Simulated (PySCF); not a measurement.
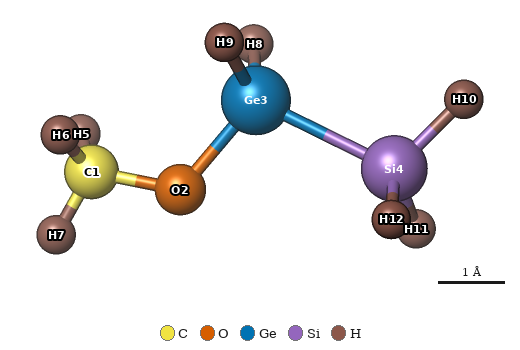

The structure as given in the input (ball-and-stick view, seen at a tilt; atoms are numbered from 1 in the order of the input). Sticks mark near contacts. Bond lengths as drawn: C–H 1.10 to 1.11 Å, C–O 1.40 Å, Ge–H 1.55 Å, Ge–O 1.79 Å, Ge–Si 2.38 Å and H–Si 1.49 to 1.50 Å.

# CH₈GeOSi: one change and its effect

System: CH₈GeOSi, SMILES C[O][GeH2][SiH3].
Method of run A: TDDFT B3LYP/def2-SVPD, vertical, gas phase, core orbitals frozen in the response (PySCF 2.14.0).

The geometry comes from this level: PBE0-D3(BJ)/def2-SVP. Text and figures count atoms from 1; the logs count them from 0 in places.

Input, run A:
```
{"job": {"kind": "uv", "xc": "B3LYP", "basis": "def2-SVPD", "ip": true}, "charge": 0, "multiplicity": 1}
C      2.261617     0.386195     0.275557
O      0.888472     0.638011     0.204310
Ge    -0.233092    -0.703721    -0.174944
Si    -2.394431     0.288243    -0.141619
H      2.674700    -0.000746    -0.677154
H      2.521112    -0.340074     1.071675
H      2.781165     1.330792     0.504139
H      0.155298    -1.288666    -1.554784
H     -0.050675    -1.809721     0.893345
H     -3.412692    -0.737850    -0.523980
H     -2.447904     1.416883    -1.117405
H     -2.701258     0.794048     1.229261
```

The first line tells a small driver script what to run in PySCF; the rest is the geometry in Å.

Command:
```bash
OMP_NUM_THREADS=1 python <driver script> task.json out
```

Hardware: 1 CPU thread, shared host.

Output (run A):
```
coarse grid: 43968 points
cycle   1  E = -2484.1659062823  dE = -5.481e-01  |g| = 7.966e-01  |ddm| = 3.841e+00
cycle   2  E = -2483.7654214221  dE =  4.005e-01  |g| = 1.614e+00  |ddm| = 2.161e+00
cycle   3  E = -2484.2705522868  dE = -5.051e-01  |g| = 1.702e-01  |ddm| = 1.619e+00
cycle   4  E = -2484.2748995327  dE = -4.347e-03  |g| = 6.101e-02  |ddm| = 2.008e-01
cycle   5  E = -2484.2753471150  dE = -4.476e-04  |g| = 7.665e-03  |ddm| = 6.265e-02
cycle   6  E = -2484.2753602276  dE = -1.311e-05  |g| = 2.080e-03  |ddm| = 1.289e-02
cycle   7  E = -2484.2753612602  dE = -1.033e-06  |g| = 4.753e-04  |ddm| = 2.717e-03
final grid: 90360 points
cycle   8  E = -2484.2753498445  dE = -3.374e-08  |g| = 5.661e-04  |ddm| = 4.151e-03
cycle   9  E = -2484.2753497973  dE =  4.721e-08  |g| = 7.156e-04  |ddm| = 1.292e-03
cycle  10  E = -2484.2753499239  dE = -1.266e-07  |g| = 9.569e-05  |ddm| = 7.286e-04
cycle  11  E = -2484.2753499256  dE = -1.706e-09  |g| = 6.256e-06  |ddm| = 8.069e-05
cycle  12  E = -2484.2753499256  dE = -1.728e-11  |g| = 2.162e-06  |ddm| = 1.360e-05
converged SCF energy = -2484.2753499256

Static polarisability (au): isotropic 81.529, principal 70.719 74.375 99.493

Singlet excitations
state   eV       nm        f      main configurations
  1   5.9483    208.4   0.00001   H->L 0.97
  2   6.5562    189.1   0.02324   H->L+1 0.97
  3   6.5736    188.6   0.01774   H-1->L 0.95
  4   6.9417    178.6   0.00150   H->L+2 0.66, H->L+3 0.20
  5   6.9895    177.4   0.00071   H->L+3 0.68, H->L+2 0.26
  6   7.0868    175.0   0.02934   H-2->L 0.75, H-1->L+1 0.17
  7   7.2819    170.3   0.15592   H-1->L+1 0.65, H-2->L 0.10
  8   7.4380    166.7   0.02774   H-1->L+2 0.52, H-1->L+3 0.33
  9   7.5154    165.0   0.07441   H-1->L+3 0.40, H-2->L+1 0.24, H-1->L+2 0.23
 10   7.5259    164.7   0.00420   H->L+4 0.89

Triplet excitations (Tamm-Dancoff, eV): 5.6434 6.0476 6.3574 6.5019
Vertical ionisation energy (delta-SCF) = 9.8265 eV
```

Run B used a changed input.

The two runs side by side:

| quantity | run A | run B |
| --- | --- | --- |
| outcome | converged | converged |
| total energy (hartree) | −2484.275350 | −2483.684479 |
| HOMO (eV) | −7.52 | −7.76 |
| LUMO (eV) | −0.46 | −0.27 |
| dipole moment (D) | 0.92 | 0.94 |
| lowest excitation (eV) | 5.95 | 6.07 |
| SCF iterations | 12 | 11 |
| strongest computed line (eV) | 7.28 | 7.47 |
| basis functions | 169 | 169 |
| wall time (shared host) | 1.9 min | 2.4 min |

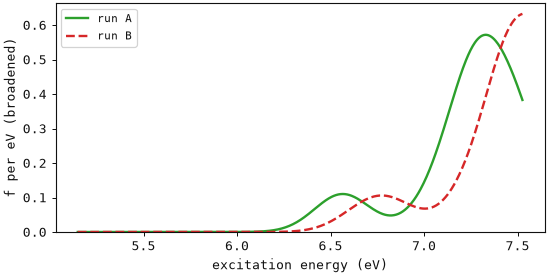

Absorption of the two runs from their computed states, each broadened by a Gaussian of 0.35 eV full width; the range ends where the shorter list of states ends.

Which change of the input explains these differences?

The change (lines with − go, lines with + come):
```diff
-"xc": "B3LYP"
+"xc": "PBE0"
```

The total energies belong to different methods, so their difference says nothing on which is more stable or more accurate. The HOMO goes from −7.52 to −7.76 eV. The LUMO goes from −0.46 to −0.27 eV. The lowest excitation goes from 5.95 to 6.07 eV. The strongest computed line goes from 7.28 to 7.47 eV (the strongest in each run, whichever transition that is). The functional changes from B3LYP to PBE0. The SCF takes 11 iterations against 12.

Output (run B):
```
coarse grid: 43968 points
cycle   1  E = -2483.5933628368  dE = -5.695e-01  |g| = 7.199e-01  |ddm| = 3.720e+00
cycle   2  E = -2483.3449677339  dE =  2.484e-01  |g| = 1.325e+00  |ddm| = 1.900e+00
cycle   3  E = -2483.6818904039  dE = -3.369e-01  |g| = 1.262e-01  |ddm| = 1.338e+00
cycle   4  E = -2483.6842396578  dE = -2.349e-03  |g| = 4.506e-02  |ddm| = 1.479e-01
cycle   5  E = -2483.6844803504  dE = -2.407e-04  |g| = 5.078e-03  |ddm| = 4.695e-02
cycle   6  E = -2483.6844855396  dE = -5.189e-06  |g| = 1.251e-03  |ddm| = 8.574e-03
final grid: 90360 points
cycle   7  E = -2483.6844790194  dE =  6.247e-09  |g| = 1.380e-03  |ddm| = 4.568e-03
cycle   8  E = -2483.6844788948  dE =  1.245e-07  |g| = 1.602e-03  |ddm| = 3.020e-03
cycle   9  E = -2483.6844794725  dE = -5.777e-07  |g| = 1.168e-04  |ddm| = 1.559e-03
cycle  10  E = -2483.6844794752  dE = -2.679e-09  |g| = 3.016e-05  |ddm| = 1.325e-04
cycle  11  E = -2483.6844794754  dE = -1.883e-10  |g| = 2.920e-06  |ddm| = 3.010e-05
converged SCF energy = -2483.6844794754

Static polarisability (au): isotropic 80.766, principal 70.120 73.710 98.469

Singlet excitations
state   eV       nm        f      main configurations
  1   6.0653    204.4   0.00001   H->L 0.96
  2   6.6774    185.7   0.01861   H-1->L 0.95
  3   6.8292    181.6   0.02584   H->L+1 0.97
  4   7.1174    174.2   0.00077   H->L+2 0.73, H-2->L 0.21
  5   7.2483    171.1   0.02925   H-2->L 0.60, H->L+2 0.16, H->L+3 0.10
  6   7.2648    170.7   0.00626   H->L+3 0.82
  7   7.4745    165.9   0.16349   H-1->L+1 0.72, H-1->L+3 0.09
  8   7.5417    164.4   0.03015   H-1->L+2 0.83
  9   7.7570    159.8   0.14725   H-1->L+3 0.69, H-2->L+1 0.17
 10   7.7919    159.1   0.00581   H->L+4 0.83, H->L+5 0.14

Triplet excitations (Tamm-Dancoff, eV): 5.7326 6.0403 6.5296 6.5930
Vertical ionisation energy (delta-SCF) = 10.1702 eV
```

For both runs: Spin–orbit coupling is left out, which matters for the heavy atoms.

Hardware for the timed runs behind this: one thread of Arm Neoverse V1. The machines were shared with other jobs.
